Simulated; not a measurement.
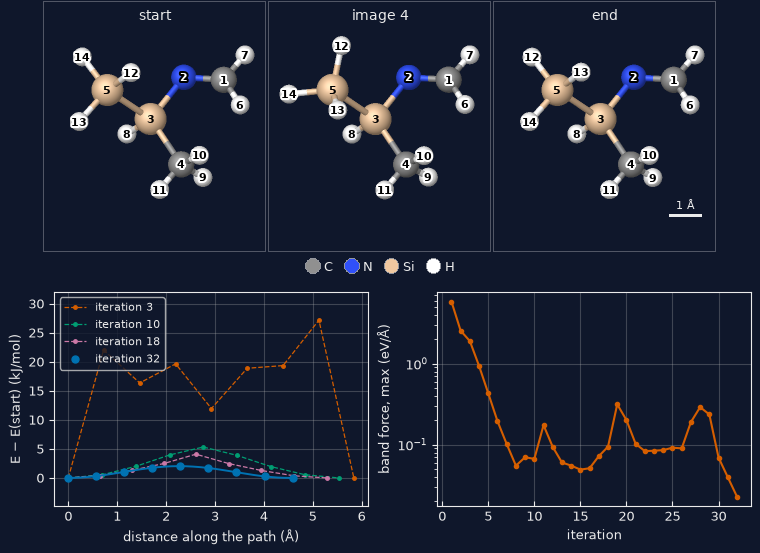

A nudged-elastic-band calculation for C2H9NSi2. Images are numbered from 0 (start) to 8 (end). The plot follows the band through its iterations. A ball-and-stick model, seen at a tilt.

Level of theory: RKS PBE0-D4/STO-3G. Settings: 7 movable images; climbing image; force threshold 0.03 eV/Å; iteration limit 60; starting path through a guess of the saddle point.

Question: Did the band converge, and can the barrier be trusted?

Answer: The run is converged, with reservations. The band converged in 32 iterations. The largest component of the band force went from 5.9 to 0.023 eV/Å. The climbing image converged on the top of the path. Its vibrational analysis gives one imaginary mode (71i cm⁻¹), as a transition state must have. So low a barrier is close to what the force threshold can resolve. The first iteration put the highest image at 170.74 kJ/mol. The barrier is about 2.03 kJ/mol in both directions, with image 4 at the top; the ends have the same energy.

Limits of the set-up: STO-3G is a minimal basis, so the numbers are rough.

The run took 6.3 min on 1 thread of Intel(R) Xeon(R) 6975P-C (Granite Rapids) (shared host), peak memory 0.14 GiB.
